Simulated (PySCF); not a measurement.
# Cl₄Ti, SMILES `Cl[Ti](Cl)(Cl)Cl`: electronic structure

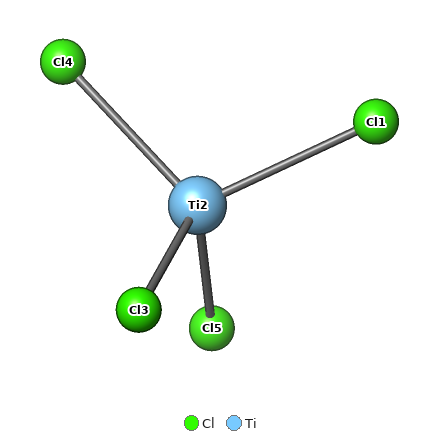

The molecule, with its atoms numbered as below. No frequency check shows the geometry to be a minimum.

Geometry (Å), atoms numbered from 1:

```
Cl1      1.4557    0.9233    1.2188
Ti2      0.0000    0.0000    0.0000
Cl3     -1.4557   -0.9233    1.2188
Cl4     -0.9233    1.4556   -1.2188
Cl5      0.9233   -1.4556   -1.2188
```

## 1. Bonding charge

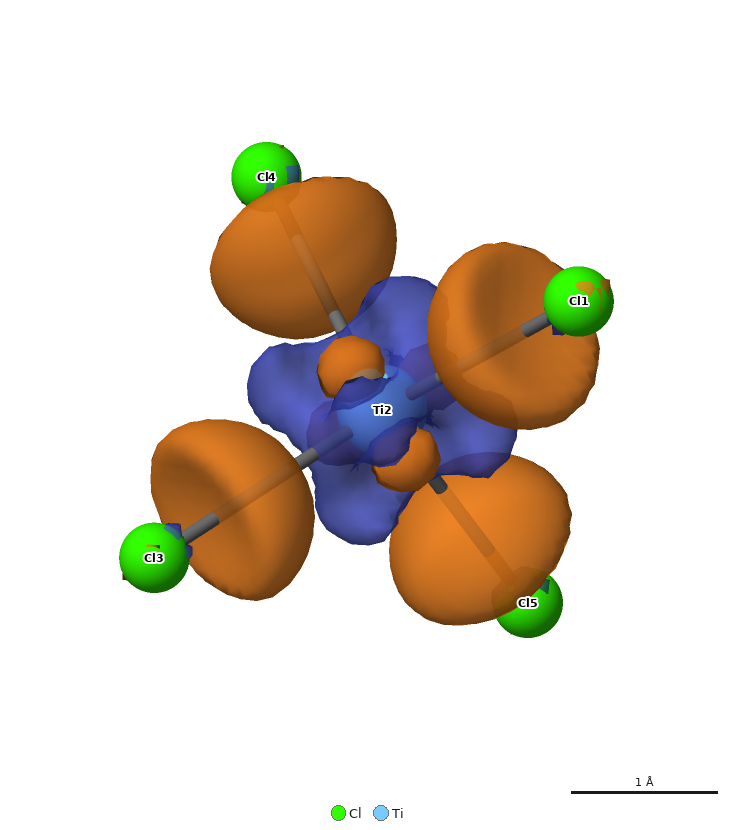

Deformation density (molecule less spherical, spin-averaged free atoms at the same positions), surfaces at ±0.07 e/Å³; orange: gain, blue: loss.

Level of theory: PBE/def2-SVPD (PySCF), at a geometry from GFN2-xTB. This is a single-reference result, which may miss multireference character in this system.

**Describe the bonding that the map shows.**

Cl1–Ti2, Ti2–Cl3, Ti2–Cl4 and Ti2–Cl5: +0.13 e/Å³ at the bond critical point (bond length 2.11 Å). In all, 0.9 electrons gather in the regions of gain relative to the promolecule. A small or negative value marks a very polar bond, one between electron-rich atoms, whose free-atom densities already overlap strongly, a long bond to a heavier atom, or a closed-shell contact such as a hydrogen bond.

**Where do the Hirshfeld charges lie?**

The highest Hirshfeld charge is on Ti2 (+0.35 e), the lowest on Cl1, Cl3, Cl4 and Cl5 (−0.09 e).

## 2. Bond critical points

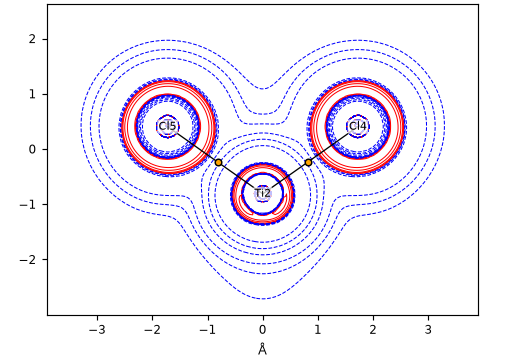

Negative Laplacian of the density (−∇²ρ) in the plane of Ti2, Cl4 and Cl5 (solid red lines positive, dashed blue lines negative, contours at ±0.02 to ±8 a.u.), with bond paths and bond critical points (dots).

**At which bond critical points in this plane is charge locally concentrated, and at which depleted?**

At none is it concentrated. Depleted (∇²ρ > 0): Ti2–Cl4 and Ti2–Cl5 (+0.32 a.u., H = −0.035). A positive Laplacian with negative H is typical of metal–ligand bonds.

## 3. Local ionisation energy

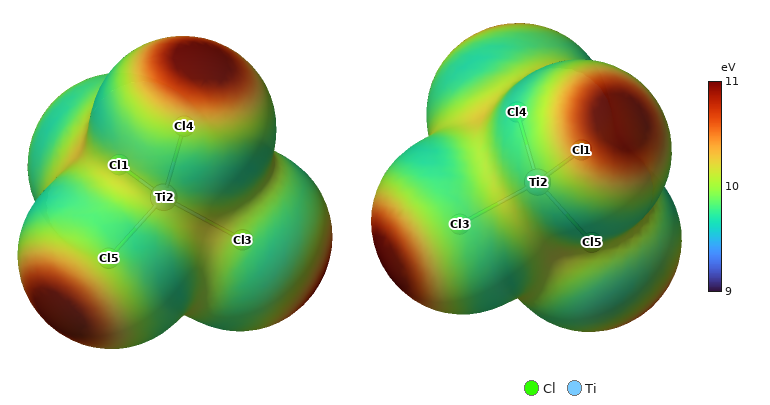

Average local ionisation energy on the surface of electron density 0.001 a.u. (back view left, front view right).

**Locate the minima of the map.**

The lowest value is 9.7 eV, 2.1 Å from Cl1, and at like points elsewhere. For comparison, the highest occupied orbital lies at −8.4 eV.

**What volume does the surface enclose, and what is the dipole moment?**

About 146 Å³; the dipole moment is 0.0 D.

## 4. In an electric field

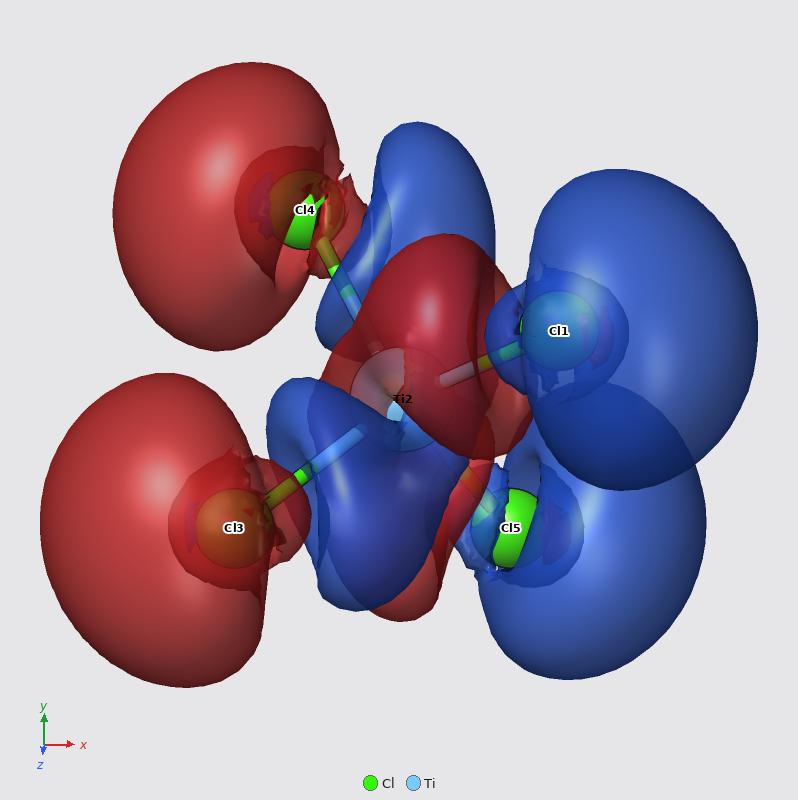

Change of the electron density in a uniform field of 0.41 V/Å, surfaces at ±0.002 e/Å³ (blue: gain, red: loss).

Level of theory: PBE0/def2-SVPD (PySCF), at a geometry from GFN2-xTB. This is a single-reference result, which may miss multireference character in this system.

**Along which Cartesian direction does the field point?**

Along −x: electrons gather on the +x side, against the field.

**What dipole is induced, and what polarisability does it imply?**

The induced dipole is 1.84 D (along the field); α along this axis, from the fields in both directions, is 90 bohr³ (13.4 Å³).

**Which atoms gain and lose the most charge?**

Electrons gather most on Cl1 (Hirshfeld charge changes by −0.042 e) and leave Cl3 most (+0.043 e); 0.138 electrons are displaced in all.

The PySCF runs shown took 43 s and 95 s on 1 thread of Arm Neoverse N1, on a shared host.
